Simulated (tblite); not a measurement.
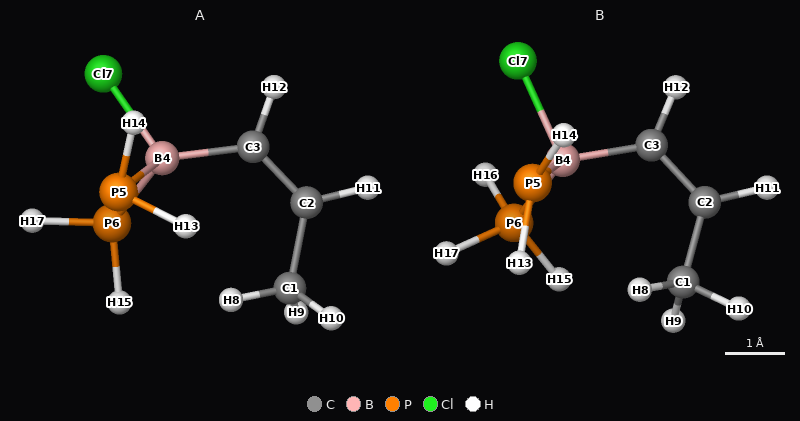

Two geometries of C3H10BClP2, drawn at one scale. One is the start of a relaxation, the other its converged end. Style: ball-and-stick. Shown from a free direction.

All numbers below come from GFN2-xTB geometry optimisation, gas phase in tblite. 

Which of the two is the end point?

Answer. Structure A is the relaxed one. The energy falls by 1.933 eV in 138 geometry steps. The largest move after the best rigid fit is that of H13, 1.34 Å. Largest moves by element: H 1.34 Å, Cl 0.36 Å, P 0.33 Å, C 0.29 Å, B 0.19 Å. Near-neighbour distances that change, for instance: B4–P5 1.897 → 1.986 Å, B4–P6 1.873 → 1.962 Å, P6–H16 1.434 → 1.377 Å, C1–H10 1.145 → 1.089 Å. Bond angles that change, for instance: H13–P5–H14 117.0° → 92.2°, B4–P5–H14 117.1° → 95.5°, B4–P5–H13 117.0° → 97.1°. Among other motions, groups turn about B4–P6 by about 35°, C1–C2 by about 20°.

Run time: the GFN2-xTB geometry optimisation behind this (17 atoms in its input) took 2 s of wall time on one thread of Arm Neoverse N1, with a peak memory of 0.18 GiB. The host was shared with other jobs, which can slow a run.
